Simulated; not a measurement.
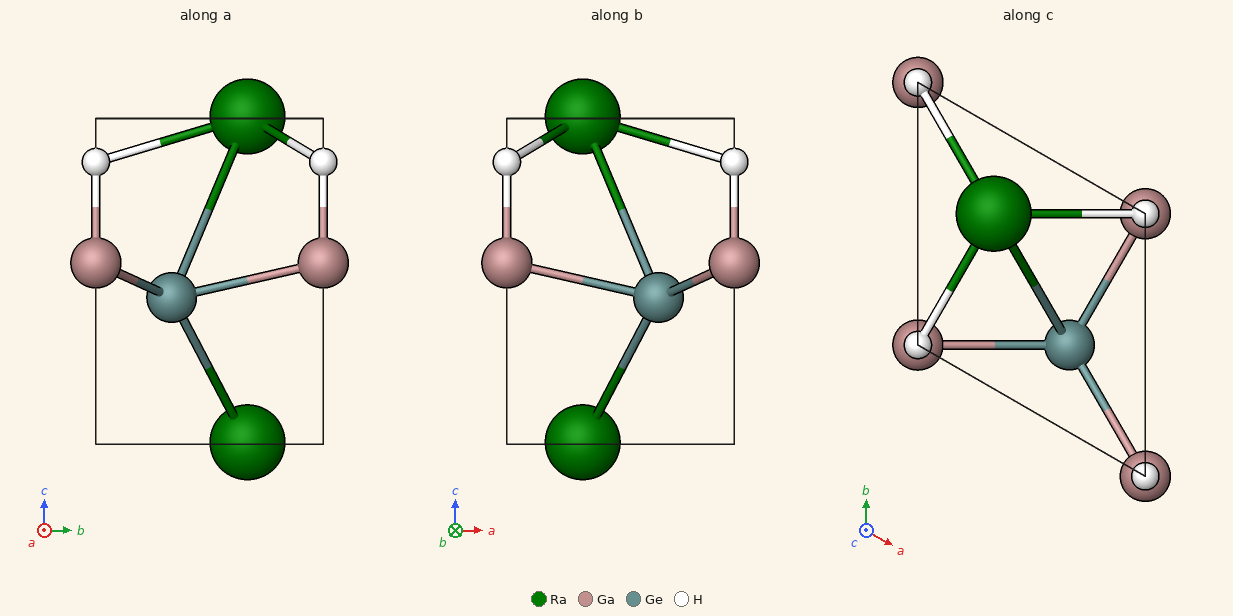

Ball-and-stick representation of a periodic structure, projected along the a axis, along the b axis and along the c axis. The box is the conventional unit cell; atoms on or close to its faces, edges and corners are drawn wherever they repeat.

Lattice parameters: a = 4.6525 Å, b = 4.6525 Å, c = 5.7732 Å, α = 90.000°, β = 90.000°, γ = 120.000°.

From the views, write a CIF with its space group and independent sites, with free fractional coordinates to two decimals.

```cif
data_structure
_symmetry_space_group_name_H-M 'P 3 m 1'
_symmetry_Int_Tables_number 156
_cell_length_a 4.6525
_cell_length_b 4.6525
_cell_length_c 5.7732
_cell_angle_alpha 90.000
_cell_angle_beta 90.000
_cell_angle_gamma 120.000
_cell_volume 108.22
loop_
_atom_site_label
_atom_site_type_symbol
_atom_site_symmetry_multiplicity
_atom_site_Wyckoff_symbol
_atom_site_fract_x
_atom_site_fract_y
_atom_site_fract_z
_atom_site_occupancy
Ra1 Ra 1 b 0.3333 0.6667 0.01 1
Ga1 Ga 1 a 0.00 0.00 0.56 1
Ge1 Ge 1 c 0.6667 0.3333 0.45 1
H1 H 1 a 0.00 0.00 0.87 1
```

The starting point was a structure type filled with these elements by a generator (whether the compound takes this form wasn't checked). It was relaxed with the program, DFT PBE, scalar-relativistic, plane waves, PAW under a constraint or pressure on the cell, so some stress remains.

At this level of theory the cell isn't at rest (stretched, at -4 GPa), so its distances can differ from those at equilibrium, the more so the softer the solid.

Cost: the PBE fixed-volume relaxation behind this (4 atoms in its input) took 18 s of wall time on 2 threads of Arm Neoverse V1, with a peak memory of 0.61 GiB. Launch command: `dft run input.yaml --threads 2 --pin off --max-ram 3072MiB --backend cpu --events-out ev --progress --plain --runs-dir out`. The host was shared, so the time is rough. The program was a development build.
